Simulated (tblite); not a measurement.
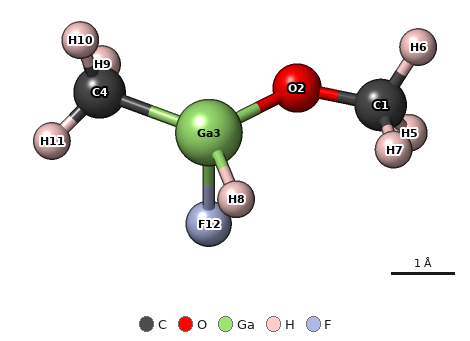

The input geometry (ball-and-stick view, seen at a tilt; atoms are numbered from 1 in the order of the input). Sticks mark near contacts.

## Geometry relaxation, with input and output: C2H7FGaO (charge −1) (part 1 of 2)

- system: C2H7FGaO, charge −1
- method: GFN2-xTB geometry optimisation, gas phase (tblite 0.8.0)

Log:
```
step      E/eV     max force
  0    -493.67379    2.763
  1    -493.86103    1.965
  2    -494.03258    1.096
  3    -494.13670    1.142
  4    -494.22267    1.063
  5    -494.27329    0.804
  6    -494.30651    0.440
  7    -494.32311    0.371
  8    -494.33398    0.266
  9    -494.34026    0.221
 10    -494.34699    0.216
 11    -494.35306    0.216
 12    -494.35792    0.214
 13    -494.36219    0.185
 14    -494.36612    0.192
 15    -494.36968    0.154
 16    -494.37266    0.199
 17    -494.37498    0.178
 18    -494.37688    0.135
 19    -494.37841    0.102
 20    -494.37969    0.114
 21    -494.38106    0.142
 22    -494.38275    0.137
 23    -494.38472    0.148
 24    -494.38659    0.124
 25    -494.38802    0.110
 26    -494.38915    0.109
 27    -494.39048    0.106
 28    -494.39228    0.112
 29    -494.39409    0.099
 30    -494.39527    0.075
 31    -494.39589    0.061
 32    -494.39631    0.052
 33    -494.39676    0.055
 34    -494.39723    0.053
 35    -494.39772    0.061
 36    -494.39837    0.073
 37    -494.39952    0.126
 38    -494.40165    0.178
 39    -494.40485    0.197
 40    -494.40834    0.181
 41    -494.41155    0.136
 42    -494.41389    0.128
 43    -494.41598    0.195
 44    -494.41858    0.197
 45    -494.41873    0.323
 46    -494.42228    0.148
 47    -494.42396    0.111
 48    -494.42717    0.111
 49    -494.43031    0.133
 50    -494.43333    0.140
 51    -494.43459    0.104
 52    -494.43532    0.091
 53    -494.43598    0.049
 54    -494.43635    0.038
 55    -494.43655    0.034
 56    -494.43674    0.028
 57    -494.43696    0.032
 58    -494.43721    0.036
 59    -494.43746    0.042
 60    -494.43770    0.045
 61    -494.43800    0.049
 62    -494.43838    0.059
 63    -494.43879    0.056
 64    -494.43912    0.053
 65    -494.43939    0.054
 66    -494.43974    0.058
 67    -494.44029    0.079
 68    -494.44126    0.081
 69    -494.44000    0.308
 70    -494.44287    0.061
 71    -494.44347    0.046
 72    -494.44298    0.237
 73    -494.44449    0.053
 74    -494.44491    0.047
 75    -494.44532    0.087
 76    -494.44585    0.040
 77    -494.44601    0.045
 78    -494.44654    0.046
 79    -494.44685    0.048
 80    -494.44732    0.040
 81    -494.44748    0.035
 82    -494.44757    0.028
 83    -494.44765    0.023
 84    -494.44777    0.030
 85    -494.44789    0.034
 86    -494.44801    0.034
 87    -494.44814    0.030
 88    -494.44835    0.033
 89    -494.44867    0.031
 90    -494.44904    0.039
 91    -494.44934    0.040
 92    -494.44955    0.034
 93    -494.44971    0.033
 94    -494.44985    0.026
 95    -494.44993    0.012
 96    -494.44996    0.006
```

Trajectory as extended XYZ (Å, eV, eV/Å), 18 of the 97 frames kept, from step=0 to step=96:
```
12
Properties=species:S:1:pos:R:3:forces:R:3 step=0 energy=-493.67379
C    -2.1544   -0.4111    0.2358   -0.9270   0.5000  -0.0770
O    -0.8072   -0.5581    0.3906    0.0290   0.0270   0.9940
Ga    0.5017    0.5621   -0.1300   -1.3860  -0.2450  -2.3780
C     2.2960    0.0115    0.2740    1.1080  -0.6580   1.8400
H    -2.5808   -1.2005   -0.4031    0.1290   0.0370  -0.1160
H    -2.7014   -0.4838    1.2044    0.1560   0.0490   0.0080
H    -2.4446    0.5769   -0.2176    0.1220  -0.5630   0.1650
H    -0.0475    1.8634   -0.8474    0.0660   0.2310   0.7350
H     2.3364   -1.0990    0.4419   -0.0330   0.8390  -0.2220
H     2.6195    0.4752    1.2348    0.3510  -0.2820  -0.4300
H     3.0041    0.2737   -0.5019    0.1370   0.0340  -0.0450
F     0.4767   -0.2315   -1.8366    0.2470   0.0320  -0.4740
12
Properties=species:S:1:pos:R:3:forces:R:3 step=6 energy=-494.30651
C    -2.1972   -0.4079    0.2624   -0.0780   0.1510   0.0190
O    -0.8415   -0.5191    0.5256    0.1460   0.1380  -0.1580
Ga    0.4496    0.4554   -0.3857    0.0720   0.0890   0.2050
C     2.3060    0.0314    0.3426    0.2280  -0.1700   0.1570
H    -2.5654   -1.1995   -0.4156    0.1100   0.0020   0.1870
H    -2.7358   -0.4751    1.2237   -0.1890  -0.0230  -0.1170
H    -2.4548    0.5537   -0.2171   -0.0520  -0.0880   0.1110
H    -0.0598    1.9365   -0.7270    0.0390  -0.2110   0.1710
H     2.3472   -1.0672    0.4457   -0.0230   0.2530   0.0810
H     2.7178    0.4654    1.2720   -0.2970  -0.1090  -0.3060
H     3.0171    0.2682   -0.4574    0.0450   0.0520   0.0480
F     0.5150   -0.2631   -2.0244    0.0010  -0.0840  -0.3990
12
Properties=species:S:1:pos:R:3:forces:R:3 step=11 energy=-494.35306
C    -2.2017   -0.3945    0.2740    0.0440  -0.0340  -0.0080
O    -0.8374   -0.4803    0.5194   -0.0250   0.0490   0.0420
Ga    0.4654    0.4424   -0.4085    0.1110  -0.1690  -0.0660
C     2.3204    0.0222    0.3360   -0.1600   0.0570  -0.1330
H    -2.5398   -1.2053   -0.3839   -0.0140  -0.0680  -0.0690
H    -2.7731   -0.4766    1.2130    0.0650   0.0150   0.1120
H    -2.4768    0.5529   -0.2030   -0.0950   0.0820  -0.0520
H    -0.0520    1.9032   -0.6718    0.0030   0.0340  -0.0030
H     2.3515   -1.0599    0.4678    0.0960  -0.1250   0.0000
H     2.6804    0.4693    1.2625   -0.1060   0.1000   0.0510
H     3.0411    0.2761   -0.4465    0.1030  -0.0620   0.0280
F     0.5205   -0.2708   -2.1141   -0.0210   0.1190   0.0980
12
Properties=species:S:1:pos:R:3:forces:R:3 step=17 energy=-494.37498
C    -2.2071   -0.3882    0.2763    0.0150  -0.0210   0.0250
O    -0.8415   -0.4440    0.5202   -0.0040  -0.0390  -0.0210
Ga    0.4823    0.4091   -0.4336   -0.1140   0.1290  -0.0450
C     2.3184    0.0044    0.3131    0.0160  -0.0260   0.0040
H    -2.5267   -1.2158   -0.3759   -0.0330   0.0330   0.0270
H    -2.7578   -0.4733    1.2296    0.0090  -0.0170   0.0050
H    -2.5179    0.5529   -0.2035    0.0160  -0.0460  -0.0030
H    -0.0346    1.8841   -0.6446    0.0680   0.0330  -0.0320
H     2.3917   -1.0721    0.4805    0.0430  -0.0850   0.0630
H     2.5936    0.4989    1.2454   -0.0120   0.0240   0.0640
H     3.0862    0.2570   -0.4226    0.0380   0.0250  -0.0150
F     0.5116   -0.2341   -2.1399   -0.0420  -0.0090  -0.0730
12
Properties=species:S:1:pos:R:3:forces:R:3 step=23 energy=-494.38472
C    -2.2071   -0.3953    0.2849   -0.0440   0.0080  -0.0290
O    -0.8373   -0.4461    0.5042   -0.0210   0.0200  -0.0600
Ga    0.4782    0.4205   -0.4601    0.0560  -0.0710   0.0040
C     2.3175   -0.0142    0.3112    0.0490  -0.0020   0.0770
H    -2.5423   -1.2205   -0.3630    0.0150  -0.0180   0.0500
H    -2.7467   -0.4800    1.2469    0.0590   0.0130  -0.0460
H    -2.5278    0.5399   -0.2018    0.0110  -0.0310   0.0680
H     0.0038    1.9136   -0.6583    0.0570  -0.0140  -0.0130
H     2.4260   -1.0885    0.5126   -0.0570   0.1310  -0.0380
H     2.5474    0.5086    1.2473   -0.0190  -0.0420  -0.0660
H     3.1076    0.2544   -0.4015   -0.0680  -0.0250   0.0610
F     0.4790   -0.2137   -2.1775   -0.0380   0.0310  -0.0100
12
Properties=species:S:1:pos:R:3:forces:R:3 step=28 energy=-494.39228
C    -2.2104   -0.4023    0.2874    0.0430  -0.0100   0.0230
O    -0.8341   -0.4348    0.4614    0.0420  -0.0170  -0.0020
Ga    0.4934    0.4078   -0.4941   -0.0140   0.0270  -0.0080
C     2.3145   -0.0261    0.3169   -0.0900   0.0370  -0.0550
H    -2.5532   -1.2412   -0.3340   -0.0240  -0.0070  -0.0470
H    -2.7180   -0.4835    1.2624    0.0270  -0.0130   0.0960
H    -2.5496    0.5284   -0.1827   -0.0660   0.0230  -0.0670
H     0.0754    1.9242   -0.6695    0.0500  -0.0260   0.0000
H     2.4421   -1.0864    0.5416   -0.0580  -0.0760   0.0080
H     2.4844    0.5192    1.2460    0.0470   0.0390   0.0900
H     3.1237    0.2484   -0.3649    0.0270   0.0320  -0.0220
F     0.4301   -0.1750   -2.2255    0.0150  -0.0080  -0.0140
12
Properties=species:S:1:pos:R:3:forces:R:3 step=34 energy=-494.39723
C    -2.2082   -0.4082    0.2920    0.0040  -0.0090  -0.0090
O    -0.8276   -0.4390    0.4319   -0.0090   0.0450  -0.0270
Ga    0.4992    0.4117   -0.5111   -0.0390   0.0210  -0.0090
C     2.3030   -0.0216    0.3251    0.0190   0.0000   0.0190
H    -2.5656   -1.2469   -0.3244   -0.0020  -0.0250   0.0280
H    -2.6855   -0.4896    1.2852    0.0170   0.0060  -0.0270
H    -2.5690    0.5162   -0.1823   -0.0010  -0.0130   0.0470
H     0.1252    1.9328   -0.6849   -0.0110   0.0230  -0.0040
H     2.4162   -1.0868    0.5487   -0.0110   0.0110  -0.0150
H     2.4771    0.5204    1.2603   -0.0180  -0.0230  -0.0210
H     3.1206    0.2525   -0.3501    0.0040  -0.0280   0.0140
F     0.4129   -0.1628   -2.2456    0.0470  -0.0080   0.0040
12
Properties=species:S:1:pos:R:3:forces:R:3 step=40 energy=-494.40834
C    -2.2058   -0.4283    0.3143   -0.0550   0.0100   0.0300
O    -0.8233   -0.3457    0.2883   -0.1170  -0.0570  -0.0120
Ga    0.5259    0.4637   -0.6020    0.0890   0.0540   0.0040
C     2.2708   -0.0343    0.3237   -0.1380  -0.0340  -0.0870
H    -2.5840   -1.3067   -0.2334    0.1180  -0.0200   0.0010
H    -2.5530   -0.5169    1.3575   -0.0160  -0.0020   0.0410
H    -2.6938    0.4521   -0.1244   -0.0040   0.0350   0.0180
H     0.2444    2.0123   -0.7181   -0.0330  -0.0020  -0.0900
H     2.3139   -1.0996    0.5630    0.0670  -0.0450  -0.0370
H     2.3588    0.5005    1.2683    0.0800   0.0740   0.1450
H     3.1577    0.2139   -0.2681   -0.0230  -0.0560   0.0270
F     0.4867   -0.1322   -2.3241    0.0320   0.0440  -0.0410
12
Properties=species:S:1:pos:R:3:forces:R:3 step=45 energy=-494.41873
C    -2.2133   -0.4377    0.3322    0.0210  -0.0260  -0.0770
O    -0.8467   -0.3065    0.2007    0.2870   0.1480   0.0170
Ga    0.5383    0.5271   -0.6272   -0.1030  -0.0940   0.0180
C     2.2333   -0.0296    0.3413    0.0450  -0.0350   0.0380
H    -2.5591   -1.3428   -0.1883   -0.1240   0.0090  -0.0100
H    -2.4863   -0.5338    1.3948   -0.0300  -0.0130   0.0850
H    -2.7552    0.4249   -0.0765   -0.0990  -0.0340  -0.0080
H     0.2552    2.0694   -0.7901   -0.0210  -0.0280  -0.0640
H     2.2299   -1.1078    0.5254   -0.0360  -0.0120   0.0910
H     2.3713    0.4713    1.3049   -0.0150  -0.0710   0.0060
H     3.1358    0.1693   -0.2411    0.0500   0.0730  -0.0730
F     0.5950   -0.1249   -2.3313    0.0240   0.0830  -0.0220
12
Properties=species:S:1:pos:R:3:forces:R:3 step=51 energy=-494.43459
C    -2.2042   -0.4471    0.3575   -0.0920  -0.0470   0.0120
O    -0.8800   -0.1877    0.0816    0.0750   0.0490  -0.0100
Ga    0.5557    0.5606   -0.6843    0.0250   0.0840  -0.0210
C     2.2022   -0.0493    0.3598   -0.0360   0.0100   0.0080
H    -2.5375   -1.3851   -0.1111    0.0120  -0.0510  -0.0360
H    -2.3660   -0.5481    1.4426    0.0410  -0.0210   0.0890
H    -2.8775    0.3458    0.0073   -0.0160   0.0820  -0.0550
H     0.3103    2.1039   -0.8974    0.0050  -0.0490   0.0190
H     2.1401   -1.1278    0.5327    0.0140  -0.0260   0.0440
H     2.3084    0.4283    1.3403    0.0070  -0.0400  -0.0550
H     3.1357    0.1253   -0.1846   -0.0230   0.0320   0.0170
F     0.7112   -0.0401   -2.3993   -0.0110  -0.0230  -0.0130
12
Properties=species:S:1:pos:R:3:forces:R:3 step=56 energy=-494.43674
C    -2.2070   -0.4485    0.3612    0.0230   0.0100  -0.0040
O    -0.8867   -0.1672    0.0694    0.0090   0.0170  -0.0180
Ga    0.5601    0.5645   -0.6965   -0.0120  -0.0240   0.0010
C     2.1960   -0.0554    0.3586   -0.0190  -0.0110   0.0060
H    -2.5310   -1.3931   -0.1047    0.0230   0.0160   0.0010
H    -2.3471   -0.5502    1.4516    0.0020  -0.0090  -0.0090
H    -2.8893    0.3411    0.0132   -0.0020  -0.0090   0.0070
H     0.3236    2.1004   -0.9003    0.0000   0.0250   0.0060
H     2.1405   -1.1327    0.5437    0.0040  -0.0220  -0.0060
H     2.2906    0.4248    1.3368   -0.0030   0.0160   0.0130
H     3.1361    0.1251   -0.1717   -0.0150   0.0090  -0.0090
F     0.7126   -0.0301   -2.4165   -0.0110  -0.0190   0.0120
```

The GFN2-xTB geometry optimisation behind this (12 atoms in its input) took 0.63 s on one thread of Arm Neoverse V2. The host was shared, so the time is rough.
